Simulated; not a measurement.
# Barriers and T(E) in SiC/Cd, part 2 of 6

Wanted: barrier heights, local density of states and T(E) for SiC/Cd. The semiconductor is SiC zinc blende(111), undoped, with its far face capped by hydrogen, and the metal is Cd hcp(0001), with SiC wurtzite(0001) between them (whole bilayers). After relaxation the nearest pair at the metal is Cd–Si at 3.09 Å, at a slant. The common net has a side of 3.09 Å, which strains the semiconductor by -0.2 %, the layer between by +0.0 % and the metal by +2.0 %, against typed lattice constants near PBE's. The first steps treat the bulk crystals alone.

PBE DFT, plane waves, PAW files (the session's first sound run).

So far: The starting structure; The strained electrode, 6 atoms, electrode SiC zinc blende(111).

### 3. Layer spacing of the electrode, 2 atoms, electrode Cd hcp(0001)

System of this step: Cd. Symmetry: P6_3/mmc, No. 194, hexagonal system. The conventional cell has a = 3.090 Å, b = 3.090 Å, c = 5.621 Å, α = 90.00°, β = 90.00°, γ = 120.00°. Cd has 12 Cd at 3.09 to 3.33 Å nearest.

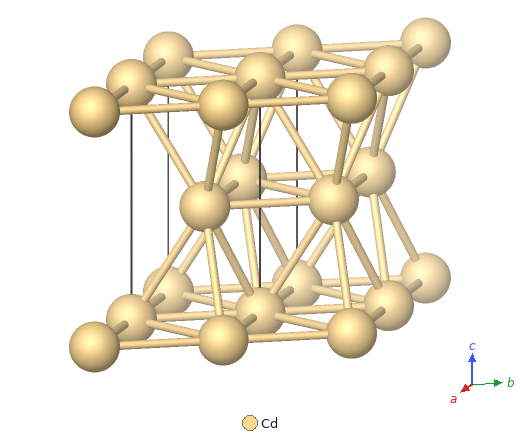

The cell of this step (cadmium orange). 2×2×1 cells are drawn. Some periodic images of atoms are drawn too.

The electrode is held to the junction's net and relaxed along the normal; its spacing is used for the ideal lead layers.

Input file input.yaml:

```yaml
crystal:
  lattice:
    - [3.09, 0.0, 0.0]
    - [-1.545, 2.6760184977, 0.0]
    - [0.0, 0.0, 5.620990099]
  atoms:
    - { symbol: Cd, position: [0.0, 0.0, 0.0] }
    - { symbol: Cd, position: [0.3333333333, 0.6666666667, 0.5] }
kpoints:
  mp_grid: { grid: [12, 12, 6] }
scf:
  occupations: { method: fermi_dirac, width: 0.1 }
  max_iter: 150
hamiltonian:
  xc: pbe
relax:
  f_tol: 0.01
  max_steps: 40
  cell: { fix: [a, b, angles] }
```

Command:

```console
dft run input.yaml --threads 4 --pin off --max-ram 16384MiB --backend cpu --events-out ev --progress --plain --runs-dir out
```

Numbers of over 12 decimals in the logs are rounded to 6 here.

Output:

```text
[...]
Crystal: 2 atoms, lattice volume = 46.479 Å³
Basis set: ecut = 420 eV, 907 PW (Γ), exchange–correlation on 48×48×80 points (8 copies of the dense FFT grid, shifted against one another)
Bands: 24, of which v1, the nominal top of the filled ones, is band 20 counted from 1 (19 counted from 0)
Symmetry: 24 space group operations
[...]
k-points: 76 of 864
[...]
SCF iter   1: F=—  HF=-16508.896795 eV  |F-HF|=—  |Δ(HF+E_count)|=         —  Δρ=6.14e-4  dr2=1.19e-4  ethr=1.77e-3  ⟨swp⟩=5.5  Hψ=6983  notcnv=0
[...]
SCF iter   6: F=-16508.897400 eV  HF=-16508.897400 eV  |F-HF|=2.18e-11  |Δ(HF+E_count)|=   4.05e-8  Δρ=2.68e-6  dr2=2.79e-9  ethr=1.03e-10  ⟨swp⟩=2.0  Hψ=5678  notcnv=0
SCF 1 converged in 6 iterations: F = -16508.897400 eV  dr2 = 2.79e-9
[...]
relax step   1: F+E_penalty+E_count = -16508.89740034 eV  Δ(F+E_penalty+E_count) = +0.000e0 eV  max|allowed force component| = 9.252e-17 eV/Å  Δτ_max = 0.0000 Å  P = -0.707 GPa  Ω = 46.479 Å³  fix = [a, b, alpha, beta, gamma]  reactions: a -1.443, b -1.443 GPa  (6 SCF iters, dr2 threshold 1.00e-7 eV, accepted)
Crystal: 2 atoms, lattice volume = 46.836 Å³
Basis set: ecut = 420 eV, 919 PW (Γ), exchange–correlation on 48×48×80 points (8 copies of the dense FFT grid, shifted against one another)
[...]
SCF iter   4: F=-16508.898809 eV  HF=-16508.898809 eV  |F-HF|=3.74e-8  |Δ(HF+E_count)|=   1.82e-7  Δρ=1.42e-5  dr2=9.88e-8  ethr=5.00e-10  ⟨swp⟩=2.5  Hψ=6511  notcnv=0
SCF 2 converged in 4 iterations: F = -16508.898809 eV  dr2 = 9.88e-8
relax step   2: F+E_penalty+E_count = -16508.89880934 eV  Δ(F+E_penalty+E_count) = -1.409e-3 eV  max|allowed force component| = 5.551e-17 eV/Å  Δτ_max = 0.0000 Å  P = -0.973 GPa  Ω = 46.836 Å³  energy of the carried Pulay correction = -1.324e-4 eV  fix = [a, b, alpha, beta, gamma]  reactions: a -1.763, b -1.763 GPa  (4 SCF iters, dr2 threshold 2.00e-7 eV, accepted)
Crystal: 2 atoms, lattice volume = 48.198 Å³
Basis set: ecut = 420 eV, 931 PW (Γ), exchange–correlation on 48×48×80 points (8 copies of the dense FFT grid, shifted against one another)
[...]
SCF iter   5: F=-16508.899101 eV  HF=-16508.899101 eV  |F-HF|=2.92e-9  |Δ(HF+E_count)|=   1.45e-7  Δρ=1.27e-5  dr2=5.43e-8  ethr=5.00e-10  ⟨swp⟩=4.0  Hψ=6126  notcnv=0
SCF 3 converged in 5 iterations: F = -16508.899101 eV  dr2 = 5.43e-8
relax step   3: F+E_penalty+E_count = -16508.89910063 eV  Δ(F+E_penalty+E_count) = -2.913e-4 eV  max|allowed force component| = 7.401e-17 eV/Å  Δτ_max = 0.0000 Å  P = -1.860 GPa  Ω = 48.198 Å³  energy of the carried Pulay correction = -6.237e-4 eV  fix = [a, b, alpha, beta, gamma]  reactions: a -2.546, b -2.546 GPa  (5 SCF iters, dr2 threshold 2.00e-7 eV, accepted)
[...]
relax step   4: F+E_penalty+E_count = -16508.90008599 eV  Δ(F+E_penalty+E_count) = -9.854e-4 eV  max|allowed force component| = 1.850e-16 eV/Å  Δτ_max = 0.0000 Å  P = -1.583 GPa  Ω = 47.738 Å³  energy of the carried Pulay correction = -4.603e-4 eV  fix = [a, b, alpha, beta, gamma]  reactions: a -2.332, b -2.332 GPa  (4 SCF iters, dr2 threshold 2.00e-7 eV, accepted)
[...]
relax step   5: F+E_penalty+E_count = -16508.90014542 eV  Δ(F+E_penalty+E_count) = -5.943e-5 eV  max|allowed force component| = 9.252e-17 eV/Å  Δτ_max = 0.0000 Å  P = -1.523 GPa  Ω = 47.643 Å³  energy of the carried Pulay correction = -4.259e-4 eV  fix = [a, b, alpha, beta, gamma]  reactions: a -2.284, b -2.284 GPa  (4 SCF iters, dr2 threshold 1.77e-8 eV, accepted)
[...]
SCF iter   5: F=-16508.900546 eV  HF=-16508.900546 eV  |F-HF|=0.00e0  |Δ(HF+E_count)|=  1.09e-10  Δρ=1.23e-7  dr2=9.62e-12  ethr=1.00e-12  ⟨swp⟩=5.0  Hψ=7617  notcnv=0
SCF 6 converged in 5 iterations: F = -16508.900546 eV  dr2 = 9.62e-12
relax step   6: F+E_penalty+E_count = -16508.90054609 eV  Δ(F+E_penalty+E_count) = -4.007e-4 eV  max|allowed force component| = 9.252e-17 eV/Å  Δτ_max = 0.0000 Å  P = -1.527 GPa  Ω = 47.643 Å³  fix = [a, b, alpha, beta, gamma]  reactions: a -2.287, b -2.287 GPa  stress off target by 8.63e-3 GPa on what of the cell is left free  SCF on the basis re-selected at this cell (its energy is not comparable with the rows above)  (5 SCF iters)
basis re-selected at this cell: Δ(F+E_penalty+E_count) = -4.007e-4 eV, ΔP = -0.005 GPa vs the last step (what re-selecting the basis moved, of the pressure what is left beyond the Pulay correction that the steps carried, after the strain that the cell walked since its last selection, with what the two solves' SCF thresholds leave and, on support functions, any second-order correction that the steps lacked; it is no m [...]
SCF converged after 5 iterations
Free energy (F): -16508.900546 eV
[...]
Internal energy: -16508.875744 eV  (E = F + TS)
E sigma→0 (E₀):  -16508.888145 eV
Entropy (-TS):   -0.024803 eV (-12.401 meV/atom)
Fermi energy:    12.976783 eV
[...]
--- Stress (GPa, compression-positive) ---
       -2.286607       0.000000       0.000000
        0.000000      -2.286607       0.000000
        0.000000       0.000000      -0.008628
  P = ⅓ Tr σ = -1.5273 GPa (-15.273 kbar)
--- Relaxed structure (5 steps of the walk, 5 accepted, 1 SCFs on fresh bases) ---
[...]
cell:  # Å, volume = 47.6426 Å³
    - [3.090000, 0, 0.0]
    - [-1.545000, 2.676018, 0.0]
    - [0.0, 0.0, 5.761663]
  atoms:
    - { symbol: Cd, position: [9.251858539620035e-18, -5.088522196306339e-17, 0.0] }
    - { symbol: Cd, position: [0.333333, 0.666667, 0.5] }
```

Wall time 3.9 s (4 threads of Arm Neoverse V2, shared host); peak memory 0.38 GiB.

Step by step:

```
step  energy less that of the first step (eV)  largest force component (eV/Å)  pressure (GPa)  volume (Å³)
   1                                   0.0000                          0.0000           -0.71        46.48
   2                                  -0.0014                          0.0000           -0.97        46.84
   3                                  -0.0017                          0.0000           -1.86        48.20
   4                                  -0.0027                          0.0000           -1.58        47.74
   5                                  -0.0027                          0.0000           -1.52        47.64
  6*                                  -0.0031                          0.0000           -1.53        47.64
```

Relaxation steps marked * repeat the geometry before them on a plane-wave basis chosen anew for their cell, so energy and pressure can jump there.

Forces are held to the 24 operations that the run works with; a distortion that breaks them can't arise in this run.

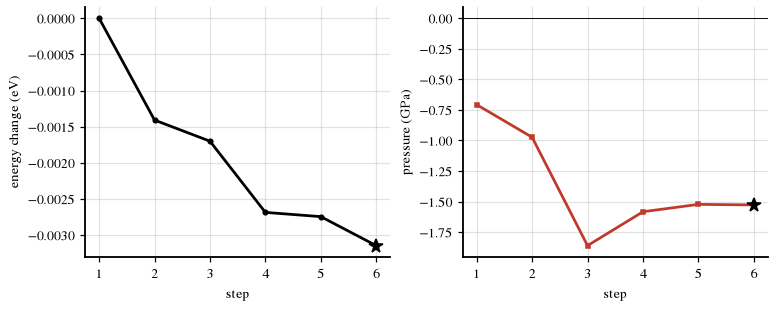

Energy and pressure along the relaxation. Stars mark steps on a basis chosen anew.

```
conventional cell, symmetrised  before  after  change
                         a (Å)   3.090  3.090  +0.0 %
                         b (Å)   3.090  3.090  +0.0 %
                         c (Å)   5.621  5.762  +2.5 %
              volume (Å³/atom)   23.24  23.82  +2.5 %
```

The relaxed structure:

```cif
data_structure
_symmetry_space_group_name_H-M 'P 1'
_symmetry_Int_Tables_number 1
_cell_length_a 3.0900
_cell_length_b 3.0900
_cell_length_c 5.7617
_cell_angle_alpha 90.000
_cell_angle_beta 90.000
_cell_angle_gamma 120.000
_cell_volume 47.64
loop_
_atom_site_label
_atom_site_type_symbol
_atom_site_fract_x
_atom_site_fract_y
_atom_site_fract_z
_atom_site_occupancy
Cd1 Cd 0.00000 0.00000 0.00000 1
Cd2 Cd 0.33333 0.66667 0.50000 1
```

Numbers from this step:

```yaml
free_energy: -16508.9005 eV
fermi_energy: 12.98 eV
pressure: -1.527 GPa
```

(Continued in part 3 of 6.)

[Logs are printed without paths, hosts, clocks, repeated set-up lines and the standing remarks that a program may print on its own settings, such as how far it seeks lower states.]

[Hosts, paths, dates, database ids (printed as entryN), source tags and the programs' standing remarks are cut or masked in the printed files.]
